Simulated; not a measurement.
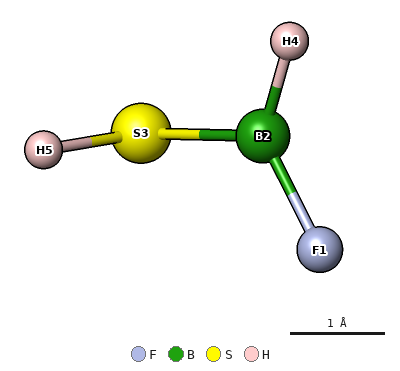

Starting structure of BH$_{2}$SF (coarse preliminary run). Style: ball-and-stick. Shown at a tilt.

The start comes from a force field.

Method: RKS PBE-D4/def2-SVP.

The input:
```yaml
crystal:
  periodic: [false, false, false]
  atoms:
    - {symbol: F, position_ang: [-1.305600, -0.384400, -1.040700]}
    - {symbol: B, position_ang: [-0.373700, -0.456900, -0.002500]}
    - {symbol: S, position_ang: [1.324900, 0.249600, -0.264000]}
    - {symbol: H, position_ang: [-0.576900, -0.973800, 1.011900]}
    - {symbol: H, position_ang: [0.981200, 1.491900, 0.253900]}
basis:
  gaussian: {orbitals: def2-SVP}
hamiltonian: {xc: pbe, dispersion: d4}
relax: {f_tol: 0.03, max_steps: 200}
```

Launched with:
```bash
dft run in.yaml --threads 2 --pin off --events-out ev --progress --plain --max-ram 32768MiB --backend cpu
```

Predict the outcome.

The energy falls by 18.1 kcal/mol in 9 geometry steps. Largest force component: 2.9 eV/Å at the start, 0.018 eV/Å at the end. The largest move after the best rigid fit is that of H5, 0.77 Å. By element the largest moves are H 0.77 Å, S 0.73 Å, F 0.47 Å, B 0.16 Å. Some distances before and after: F1–B2 1.397 → 1.333 Å, B2–H4 1.156 → 1.215 Å, B2–S3 1.858 → 1.807 Å, S3–H5 1.389 → 1.361 Å. Among the angles between lasting bonds that change: S3–B2–H4 117.0° → 122.8°, F1–B2–H4 123.9° → 119.3°. Among other motions, groups turn about B2–S3 by about 90°. The run took roughly 10 core-seconds on a shared host.

The structure at the end:

```xyz
5

F    -1.1918   -0.8422   -1.0659
B    -0.4171   -0.3365   -0.1056
S     0.9321    0.7597   -0.5975
H    -0.6407   -0.6255    1.0528
H     1.3674    0.9708    0.6748
```

The end point in the same view:

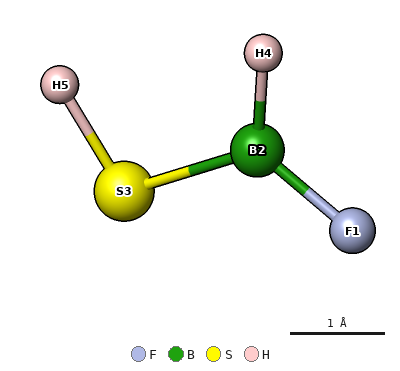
